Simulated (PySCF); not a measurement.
# NMR shielding calculation, with input and output: C₅H₇F₃Si

System: C₅H₇F₃Si, SMILES C=CC[SiH2]C(F)=C(F)F.
Method: GIAO revPBE/pcSseg-1 NMR shielding, non-relativistic, gas phase (PySCF 2.14.0).

The geometry comes from this level: PBE0-D3(BJ)/def2-SVP. Figures and captions count atoms from 1; the log counts them from 0 in places.

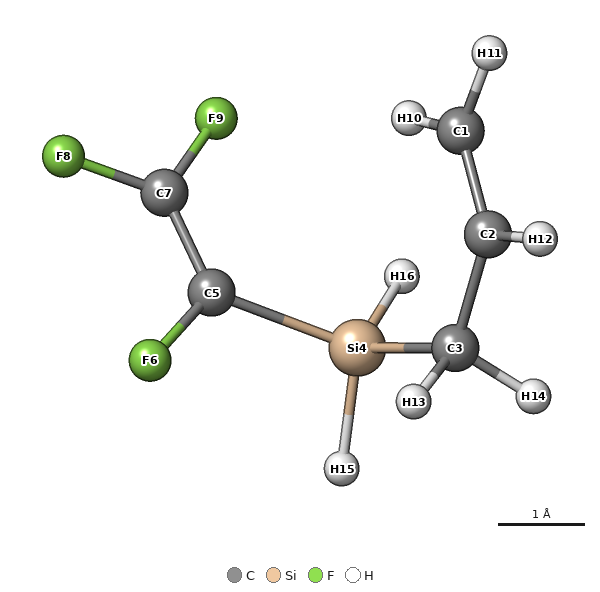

Fig. 1: The input geometry (ball-and-stick view, seen at a tilt; atoms are numbered from 1 in the order of the input). Bond lengths as drawn: C–C 1.33 to 1.50 Å, C–F 1.31 to 1.35 Å, C–H 1.09 to 1.11 Å, C–Si 1.88 Å and H–Si 1.49 Å.

### Input
```
{"job": {"kind": "nmr", "xc": "revPBE", "basis": "pcSseg-1", "pop": false}, "charge": 0, "multiplicity": 1}
C     -0.717281    -0.116622     1.751015
C     -1.571153    -0.583369     0.838080
C     -1.246719    -1.029172    -0.556429
Si     0.527978    -0.818527    -1.154216
C      0.953485     1.009118    -1.287676
F      0.312374     1.694294    -2.255327
C      1.790912     1.699427    -0.508455
F      2.046787     2.974946    -0.615783
F      2.456499     1.154393     0.482744
H      0.355032    -0.005607     1.559471
H     -1.063545     0.178342     2.744818
H     -2.630402    -0.658348     1.117634
H     -1.892999    -0.494959    -1.277961
H     -1.517373    -2.094557    -0.682549
H      0.634537    -1.390647    -2.528841
H      1.522110    -1.469835    -0.255011
```

The first line tells a small driver script what to run in PySCF; the rest is the geometry in Å.

Launched with:
```bash
OMP_NUM_THREADS=1 python <driver script> task.json out
```

### The program's output
```
coarse grid: 14656 points
cycle   1  E = -783.2000720790  dE =  1.018e+00  |g| = 8.283e-01  |ddm| = 3.738e+00
cycle   2  E = -782.8259342051  dE =  3.741e-01  |g| = 1.604e+00  |ddm| = 1.835e+00
cycle   3  E = -783.3144532015  dE = -4.885e-01  |g| = 3.056e-01  |ddm| = 1.417e+00
cycle   4  E = -783.3334499726  dE = -1.900e-02  |g| = 1.150e-01  |ddm| = 3.812e-01
cycle   5  E = -783.3359549442  dE = -2.505e-03  |g| = 5.176e-02  |ddm| = 1.276e-01
cycle   6  E = -783.3365102087  dE = -5.553e-04  |g| = 1.434e-02  |ddm| = 4.659e-02
cycle   7  E = -783.3365555160  dE = -4.531e-05  |g| = 4.662e-03  |ddm| = 1.471e-02
cycle   8  E = -783.3365600348  dE = -4.519e-06  |g| = 1.606e-03  |ddm| = 4.877e-03
final grid: 140384 points
cycle   9  E = -783.4342145258  dE = -7.165e-05  |g| = 1.181e-02  |ddm| = 4.657e-02
cycle  10  E = -783.4341485409  dE =  6.598e-05  |g| = 2.047e-02  |ddm| = 2.610e-02
cycle  11  E = -783.4342463973  dE = -9.786e-05  |g| = 3.605e-03  |ddm| = 1.737e-02
cycle  12  E = -783.4342491898  dE = -2.793e-06  |g| = 1.081e-03  |ddm| = 3.587e-03
cycle  13  E = -783.4342494726  dE = -2.828e-07  |g| = 3.431e-04  |ddm| = 1.107e-03
cycle  14  E = -783.4342494952  dE = -2.265e-08  |g| = 5.873e-05  |ddm| = 2.725e-04
cycle  15  E = -783.4342494959  dE = -6.437e-10  |g| = 3.069e-05  |ddm| = 7.674e-05
```

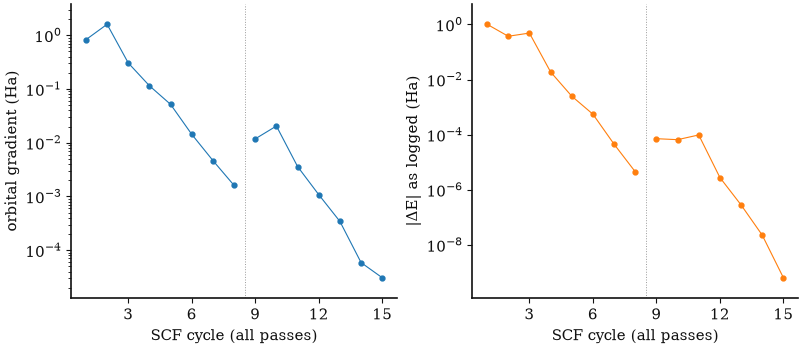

Fig. 2: Convergence of the self-consistent field: orbital gradient and size of the energy change against the SCF cycle. The dotted line marks the change from a coarse to the final integration grid. The first 8 cycles use a coarse grid, the final grid takes over at cycle 9, and the field converges after 15 cycles in all.

```
converged SCF energy = -783.4342494959

GIAO shielding tensors (ppm)
atom      isotropic    diamagn.    paramagn.     s11        s22        s33       span
  0 C       59.048     257.571    -198.523    -46.470     70.239    153.375    199.845
  1 C       41.225     253.252    -212.027    -72.018     43.091    152.603    224.621
  2 C      163.363     254.394     -91.031    145.340    160.749    184.001     38.661
  3 Si     396.850     882.041    -485.191    360.229    402.876    427.444     67.215
  4 C       51.309     257.922    -206.613     15.277     58.607     80.044     64.767
  5 F      367.893     470.293    -102.400    276.752    366.932    459.994    183.242
  6 C       12.450     250.750    -238.300    -63.973     49.657     51.666    115.640
  7 F      238.892     468.702    -229.810    176.657    249.502    290.517    113.860
  8 F      272.101     476.000    -203.899    252.673    268.912    294.718     42.046
  9 H       25.957      34.627      -8.670     23.002     26.181     28.688      5.686
 10 H       25.947      29.682      -3.735     23.969     25.232     28.639      4.670
 11 H       25.135      29.494      -4.359     22.651     25.346     27.407      4.756
 12 H       29.297      31.113      -1.816     25.432     28.234     34.226      8.793
 13 H       29.709      29.411       0.298     25.292     27.935     35.900     10.608
 14 H       26.909      28.564      -1.655     23.402     25.399     31.925      8.523
 15 H       26.652      30.213      -3.561     23.921     25.482     30.553      6.632
```

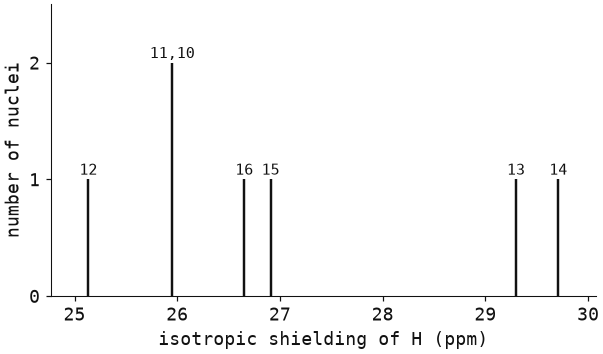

Fig. 3: Isotropic shieldings of the hydrogen nuclei in this fixed geometry, labelled by atom number; shielding grows to the right, so chemical shift grows to the left. The least shielded is H12 (25.1 ppm), the most shielded H14 (29.7 ppm).

### Results in brief

- outcome: converged
- total energy: −783.434249 hartree
- HOMO: −5.89 eV
- LUMO: −0.89 eV
- dipole moment: 1.46 D
- isotropic shielding, C: 12.4 to 163.4 ppm
- isotropic shielding, Si: 396.8 ppm
- isotropic shielding, F: 238.9 to 367.9 ppm
- isotropic shielding, H: 25.1 to 29.7 ppm
- hardware: 1 CPU thread, shared host
- wall time: 42 s
- peak memory: 0.71 GiB

Hardware: one thread of Arm Neoverse V1. The machine was shared with other jobs.
